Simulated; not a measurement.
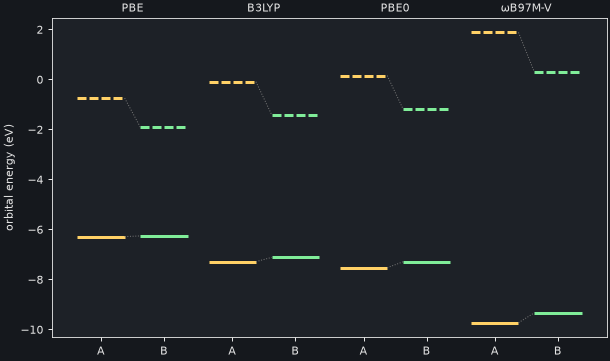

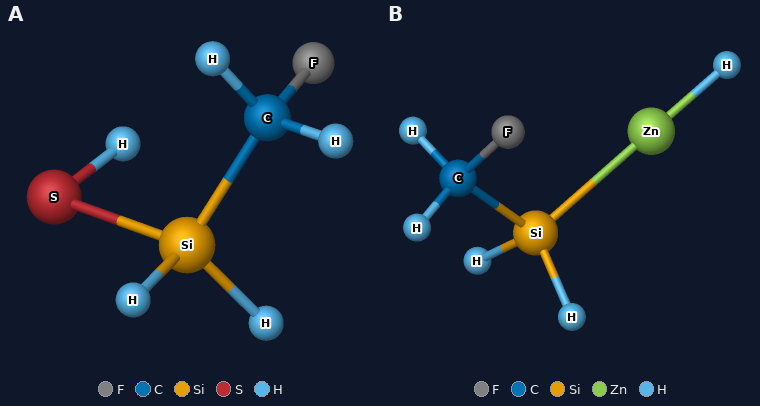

One change: A, CH₅FSSi (SMILES FC[SiH2]S), becomes B, CH₅FSiZn (SMILES FC[SiH2][ZnH]). SH on Si is replaced by ZnH. HOMO (solid) and LUMO (dashed) computed in def2-TZVPP at PBE0-D4/def2-TZVP geometries, both minima by their frequencies, gas phase. Empty levels above zero depend strongly on the basis.

Q: What does the change do to HOMO and LUMO?

A: PBE: the HOMO rises by 0.03 eV, the LUMO falls by 1.17 eV, and the separation goes from 5.54 to 4.34 eV. B3LYP: the HOMO rises by 0.17 eV, the LUMO falls by 1.32 eV, and the separation goes from 7.19 to 5.70 eV. PBE0: the HOMO rises by 0.23 eV, the LUMO falls by 1.33 eV, and the separation goes from 7.68 to 6.12 eV. ωB97M-V: the HOMO rises by 0.39 eV, the LUMO falls by 1.57 eV, and the separation goes from 11.61 to 9.64 eV.

Q: Do the functionals agree on the effect?

A: They agree on the direction for both levels; the HOMO shift lies between 0.03 and 0.39 eV and the LUMO shift between −1.57 and −1.17 eV, while the separations themselves differ by up to 6.1 eV between functionals.

Known limits of this run: one conformer of each flexible molecule.
